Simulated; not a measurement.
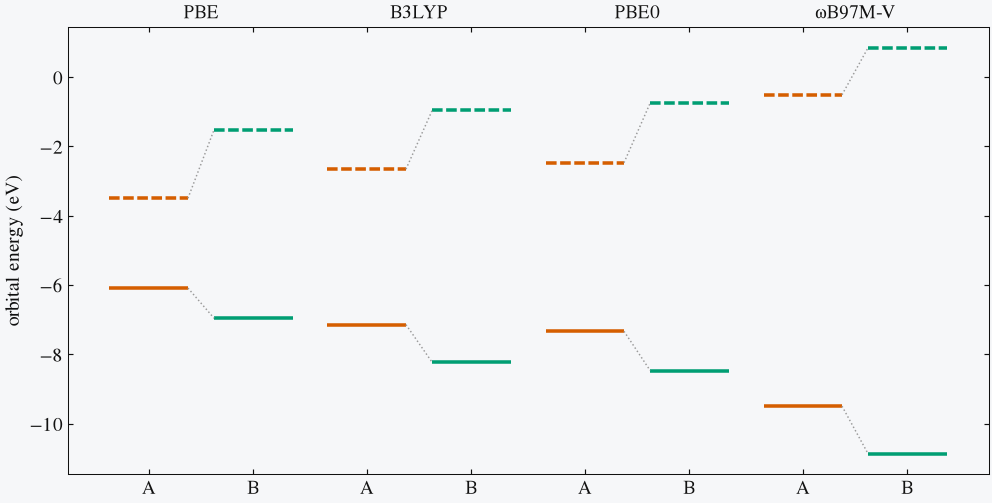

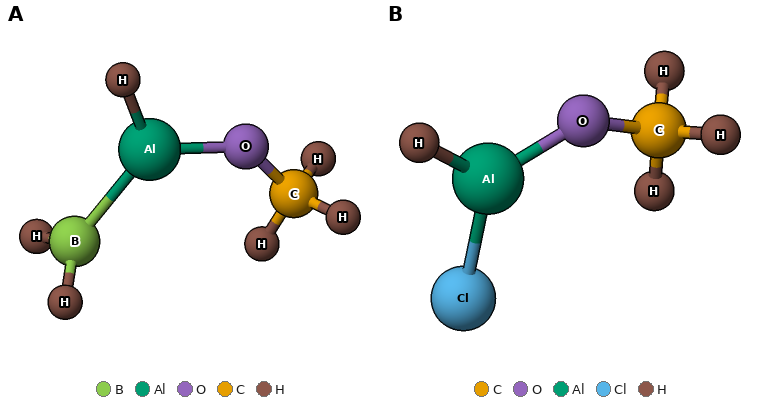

One change: A, CH₆AlBO (SMILES [BH2][AlH][O]C), becomes B, CH₄AlClO (SMILES C[O][AlH][Cl]). BH₂ on Al is replaced by Cl. HOMO (solid) and LUMO (dashed) computed in def2-TZVPP at PBE0-D4/def2-TZVP geometries, both minima by their frequencies, gas phase. Empty levels above zero depend strongly on the basis.

### What does the change do to HOMO and LUMO?

PBE: the HOMO falls by 0.87 eV, the LUMO rises by 1.98 eV, and the separation goes from 2.59 to 5.44 eV. B3LYP: the HOMO falls by 1.09 eV, the LUMO rises by 1.69 eV, and the separation goes from 4.49 to 7.27 eV. PBE0: the HOMO falls by 1.13 eV, the LUMO rises by 1.72 eV, and the separation goes from 4.86 to 7.72 eV. ωB97M-V: the HOMO falls by 1.38 eV, the LUMO rises by 1.36 eV, and the separation goes from 8.98 to 11.73 eV.

### Do the functionals agree on the effect?

They agree on the direction for both levels; the HOMO shift lies between −1.38 and −0.87 eV and the LUMO shift between 1.36 and 1.98 eV, while the separations themselves differ by up to 6.4 eV between functionals.

Note: one conformer of each flexible molecule.
